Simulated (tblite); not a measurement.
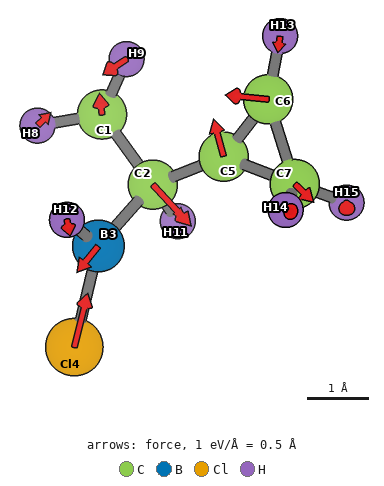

Starting geometry of C₅H₈BCl with the computed forces as red arrows. A ball-and-stick model, seen at a tilt.

These are results of tblite, GFN2-xTB geometry optimisation, gas phase, not measurements. 

> Is this structure relaxed? If not, where do the atoms go?

It isn't relaxed: the largest force vector, on the Cl atom, is 2.02 eV/Å. The final displacements have little in common with the starting forces (cosine between the two patterns 0.25). Over 124 geometry steps the energy falls by 13.2 kcal/mol. The largest move after the best rigid fit is that of the Cl atom, 1.35 Å. By element the largest moves are Cl 1.35 Å, H 0.96 Å, C 0.30 Å, B 0.26 Å. Some distances before and after: B–Cl 1.827 → 1.690 Å, C–H 1.119 → 1.086 Å, C–C 1.505 → 1.478 Å, C–C 1.329 → 1.302 Å. Bond angles that change, for instance: B–C–C 109.7° → 100.6°, H–C–H 120.9° → 113.2°, B–C–H 105.3° → 112.5°. Among other motions, torsion angles change about C–C by about 55°, B–C by about 35°, C–C by about 20°.

Time and hardware: the GFN2-xTB geometry optimisation behind this (15 atoms in its input) needed 1.2 s of wall time on one thread of Intel Xeon Platinum 8175M, with a peak memory of 0.18 GiB. The host was shared, so the time is rough.
